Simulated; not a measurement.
# How fast states decay through ScNO4, part 3 of 3

Aim: relax a made-up compound, ScNO4, and see how good a tunnel barrier it would be. It is built by putting N for As, Sc for Al in the AlAsO4 structure of space group I-4, with the volume rescaled by atomic radii. The parent structure comes from the Materials Project.

PBE DFT, plane waves, PAW files (the session's first sound run).

So far. Step 5 (Decay over the two-dimensional zone): The least value on the mesh is 0.541 Å⁻¹ at +1.72 eV. At that energy the listed points give about 0.541 Å⁻¹ by interpolation, so the mesh holds no clearly slower state. Step 6 (Band edges at another level, cutoff 500 eV): The searched edges give 3.95 eV, against 3.96 eV on the mesh.

The structure was built from a prototype and need not be the compound's stable phase.

### Step 7. Complex bands at another level, cutoff 500 eV

This step: r2SCAN DFT, plane waves, PAW files; complex bands by layer matching along the plane's normal.

The complex bands at that level, over its own gap, at (0, 0) and (-0.5, -0.5).

input.yaml reads:

```yaml
crystal:
  lattice:
    - [4.761539463, 0.0, 0.0]
    - [-0.463958585, 4.738881777, 0.0]
    - [2.612749024, -2.369440888, 3.527138725]
  atoms:
    - { symbol: Sc, position: [0.0, 0.0, 0.0] }
    - { symbol: "N", position: [0.25, 0.25, 0.5] }
    - { symbol: O, position: [0.9696292054, 0.2895898382, 0.824652886] }
    - { symbol: O, position: [0.2057179086, 0.5350630478, 0.5046922532] }
    - { symbol: O, position: [0.2895898381, 0.9696292054, 0.175347114] }
    - { symbol: O, position: [0.5350630478, 0.2057179086, 0.4953077468] }
kpoints:
  mp_grid: { grid: [6, 6, 6] }
scf:
  occupations: { method: fixed }
hamiltonian:
  xc: r2scan
output:
  eigenvalues: true
  transmission:
    leads: [[0, 0]]
    kpoints: [[0.0, 0.0], [-0.5, -0.5]]
    e_range: [-1.0, 4.95]
    de: 0.15
```

Started as:

```sh
dft run input.yaml --threads 2 --pin off --max-ram 4096MiB --backend cpu --events-out ev --progress --plain --runs-dir out
```

Numbers of over 12 decimals in the logs are rounded to 6 here.

What it wrote:

```text
[...]
Crystal: 6 atoms, lattice volume = 79.588 Å³
Basis set: ecut = 500 eV, 2035 PW (Γ), exchange–correlation on 144×144×160 points (64 copies of the dense FFT grid, shifted against one another)
Bands: 26, of which v1, the nominal top of the filled ones, is band 20 counted from 1 (19 counted from 0)
Symmetry: 4 space group operations
[...]
k-points: 36 of 216 (time reversal used)
[...]
SCF iter   1: F=—  HF=-4797.217993 eV  |F-HF|=—  |Δ(HF+E_count)|=         —  Δρ=1.89e-2  dr2=3.40e-1  dr2_τ=5.01e-1  ethr=1.77e-3  ⟨swp⟩=3.1  Hψ=3602  notcnv=0  defer=71
[...]
SCF iter   8: F=-4797.238124 eV  HF=-4797.238124 eV  |F-HF|=3.02e-9  |Δ(HF+E_count)|=   4.52e-9  Δρ=3.68e-6  dr2=7.68e-9  dr2_τ=3.89e-10  ethr=2.50e-10  ⟨swp⟩=7.8  Hψ=2851  notcnv=0
SCF 1 converged in 8 iterations: F = -4797.238124 eV  dr2 = 7.68e-9
[...]
transmission: 5 of 10 steps passed
transmission: 10 of 10 steps passed
SCF converged after 8 iterations
Free energy (F): -4797.238124 eV
[...]
Internal energy: -4797.238124 eV  (E = F + TS)
E sigma→0 (E₀):  -4797.238124 eV
Fermi energy:    2.678519 eV
[...]
--- Band table (eV; the first three rows and the last of 36) ---
  k-point 0: bands = [... 16 lower, 1.5872, 2.0518, 2.3128, 2.3128, 7.4776, 7.8494, 8.7018, 8.7018, ... 2 higher]
  k-point 1: bands = [... 16 lower, 1.4645, 2.0925, 2.3272, 2.3775, 7.4966, 7.7990, 8.5696, 8.6541, ... 2 higher]
  k-point 2: bands = [... 16 lower, 1.2945, 2.1229, 2.3270, 2.4684, 7.3940, 7.8230, 8.3435, 8.5274, ... 2 higher]
  k-point 35: bands = [... 16 lower, 0.9037, 2.2667, 2.5383, 2.5383, 6.6426, 7.8921, 8.1325, 8.1325, ... 2 higher]
--- Transmission ---
  basis      : 235 plane waves across, 5 finite elements along
  points     : 2, as listed
[...]
crystal 0  : O4Sc1N1, at the sites [0, 0], period 3.5271 Å: whole cells are its period
[...]
channels       : 0.000000e0 a spin
[...]
slowest decay  : 0.5560 /Å at (0.0000, 0.0000)
```

Run time: 15 s. Hardware: 2 threads of AMD EPYC 9R45, shared host; peak memory 0.82 GiB.

This step gave:

```
level to which the leads are filled                       : 1.982 eV from the Fermi level
decay constant at the filling level, zone centre          : 0.5560 Å⁻¹
decay constant at the filling level, slowest listed point : 0.556 Å⁻¹
```

K parallel (0, 0); values up to 1.5 1/Å, a degenerate pair printed once or twice; energies at which all values exceed this have no row. Table of Im kz of the slowest decaying states by energy, zero at the highest filled level on the SCF mesh:

```csv
energy (eV),decay 1 (Å⁻¹),decay 2 (Å⁻¹),decay 3 (Å⁻¹),decay 4 (Å⁻¹)
-1.000,0.229,0.291,0.548,0.679
-0.550,0.313,0.560,0.628,0.791
0.050,0.432,0.442,0.483,0.818
0.500,0.527,0.556,0.603,0.833
0.950,0.548,0.622,0.674,0.825
1.550,0.558,0.672,0.743,0.780
2.000,0.556,0.691,0.757,1.03
2.450,0.546,0.699,0.742,1.02
3.050,0.523,0.695,0.707,0.989
3.500,0.496,0.666,0.680,0.961
3.950,0.458,0.605,0.654,0.922
4.550,0.237,0.359,0.588,0.595
```

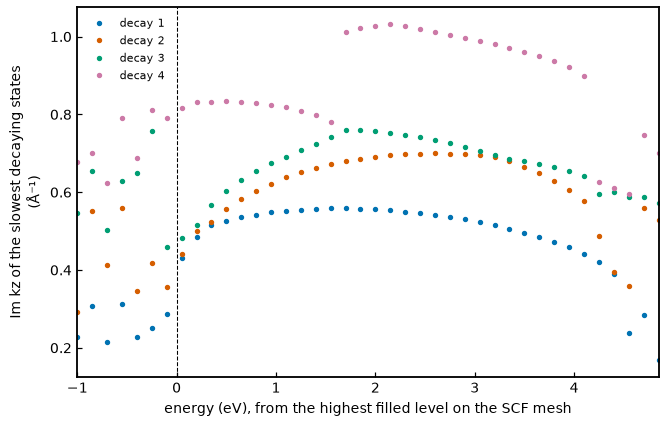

Im kz of the slowest decaying states against energy.

K parallel (-0.5, -0.5); values up to 1.5 1/Å, a degenerate pair printed once or twice; energies at which all values exceed this have no row. Table of Im kz of the slowest decaying states by energy, zero at the highest filled level on the SCF mesh:

```csv
energy (eV),decay 1 (Å⁻¹),decay 2 (Å⁻¹),decay 3 (Å⁻¹),decay 4 (Å⁻¹)
-1.00,0.346,0.518,0.704,0.761
0.05,0.327,0.552,0.756,0.800
0.95,0.677,0.686,0.775,0.885
2.00,0.724,0.737,0.740,0.902
3.05,0.531,0.749,0.757,0.809
3.95,0.0701,0.665,0.717,0.723
```

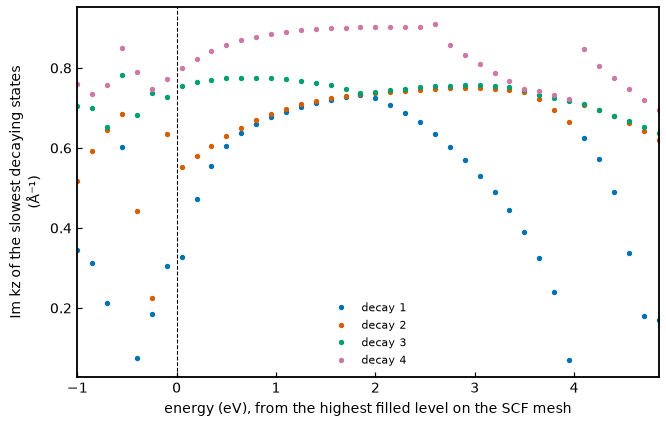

Im kz of the slowest decaying states, plotted against energy.

At the listed wavevectors the last open channel is at -0.10 eV and the next at +4.10 eV on the grid. At +2.00 eV, the grid energy nearest the filling level (the middle of the gap on the SCF mesh), the slowest state at the listed wavevectors decays with κ = 0.556 Å⁻¹, its amplitude falling by e over 1.8 Å; the first such run, plane (110), gave 0.542 Å⁻¹ over as many of its listed wavevectors.

### Step 8. Results

```
band gap                                         : 3.44 eV
least decay constant at mid-gap, normal to (110) : 0.542 Å⁻¹
least decay constant on a mesh, normal to (110)  : 0.541 Å⁻¹
least decay constant, r2SCAN                     : 0.556 Å⁻¹
```

What this shows: With PBE, the slowest decay at the wavevectors tried is κ = 0.542 Å⁻¹, normal to (110). Through such a film the transmission near mid-gap falls as exp(−2κd), a factor of ten every 2.1 Å. A free electron under a barrier of half the gap would need a mass of 0.65 mₑ to decay at this rate. With r2SCAN the gap goes from 3.44 to 3.95 eV and the decay constant, over the first 2 listed wavevectors, from 0.542 to 0.556 Å⁻¹. The compound is made up by substitution; its stability against other phases and against distortions of the cell's symmetry was not tested. A semilocal functional narrows gaps, so real decay constants are likely larger.

[Logs are printed without paths, hosts, clocks, repeated set-up lines and the standing remarks that a program may print on its own settings, such as how far it seeks lower states.]

[Hosts, paths, dates, database ids (printed as entryN), source tags and the programs' standing remarks are cut or masked in the printed files.]

[New means built here by substitution; the compound itself may be known and measured.]
